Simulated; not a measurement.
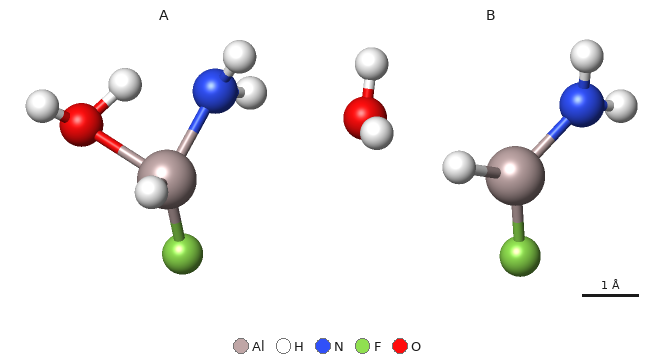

Two geometries of AlNH₅OF, drawn at one scale. One is the start of a relaxation, the other its converged end. Style: ball-and-stick. Shown face on.

All numbers below come from an electronic-structure code, RKS PBE/def2-SVP. (no spin polarisation; force threshold 0.03 eV/Å; at most 50 steps)

Q: Which geometry has the lower energy?

A: Structure A is the relaxed one. The run was meant to prepare an end point of a later path (reaction) calculation, from a guessed geometry; whether the relaxed structure still is that end point isn't judged here. Over 15 accepted moves (16 points after the start) the energy falls by 80.7 kJ/mol. The largest force component goes from 0.8 to 0.021 eV/Å. The line search rejected the trial step at point 14 of the run, counted from 0. The atom that moves furthest after the best rigid fit is an H atom (1.49 Å). By element the largest moves are H 1.49 Å, O 0.78 Å, N 0.76 Å, Al 0.40 Å, F 0.19 Å. Among the contacts that change: Al–H 3.329 → 2.045 Å, Al–O 2.965 → 1.975 Å, Al–N 1.777 → 1.884 Å, H–O 0.980 → 1.065 Å. New bonds form, among them: Al–O (2.96 → 1.98 Å). Among the angles between lasting bonds that change: H–O–H 102.0° → 110.0°, Al–N–H 125.3° → 118.9°, Al–N–H 124.7° → 120.2°.

A run of the PBE/def2-SVP relaxation behind this (9 atoms in its input) took 27 s on 2 threads of Arm Neoverse V1, with a peak memory of 0.14 GiB. Command: `dft run input.yaml --threads 2 --pin off --max-ram 3072MiB --backend cpu --events-out ev --progress --plain --runs-dir out`. The host was shared, and the program was a development build.
